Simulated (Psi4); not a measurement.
# Mg2O2 ((MgO)2 ring) in Psi4

Wanted: the energy of Mg2O2 ((MgO)2 ring).

Program for the calculation: Psi4 1.11.

## Step 1: The structure to begin with

Mg2O2: 4 atoms, total charge 0, spin state singlet. The shape comes from GFN2-xTB, which is rough for such elements, and wasn't checked as a minimum.

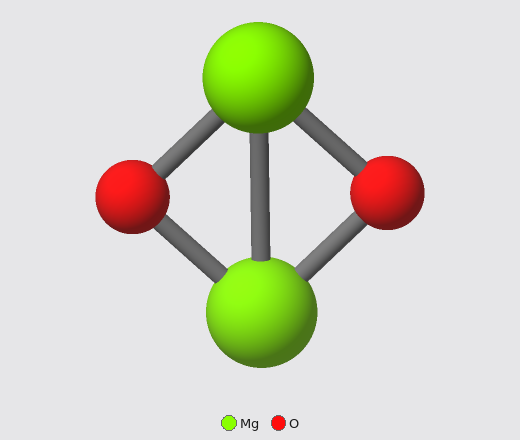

The structure, seen from a chosen angle (magnesium green, oxygen red).

## Step 2: The run

Input file mg2o2.xyz:

```xyz
4
Mg2O2
Mg    -0.639390    -0.699190    -0.853290
O      1.155900    -0.343360    -0.587580
Mg     0.639430     0.699280     0.853240
O     -1.155940     0.343270     0.587640
```

Input file calc.py:

```python
import psi4

psi4.set_memory(1600000000)
psi4.set_num_threads(1)
psi4.core.set_output_file('mg2o2.out', False)

with open('mg2o2.xyz') as f:
    atoms = ''.join(f.readlines()[2:])
mol = psi4.geometry('0 1\n' + atoms + '')

psi4.set_options({
    'scf_type': 'disk_df',
    'freeze_core': True,
    'cc_type': 'df',
    'basis_set': 'cc-pvdz',
    'relativistic': 'x2c',
})

e_tot, wfn = psi4.energy("remp2/6-311G", molecule=mol, return_wfn=True)
print(f'total energy {e_tot:.8f} hartree = {e_tot * 27.211386:.5f} eV')
```

Run with:

```console
python calc.py
```

mg2o2.out:

```text
Error: option BASIS_SET is not contained in the list of available options.

Did you mean?
```

Standard output:

```text
Error: option BASIS_SET is not contained in the list of available options.

Did you mean?

Traceback (most recent call last):
  File "calc.py", line 11, in <module>
    psi4.set_options({
```

Run time: 0.68 s. Hardware: 1 thread of Intel Xeon 6975P-C (Granite Rapids), shared host; peak memory 0.14 GiB.

## Step 3: What went wrong

The input was rejected.

The log says `Error: option BASIS_SET is not contained in the list of available options.`. The cause is that the input text is malformed or holds a word that the program doesn't know.
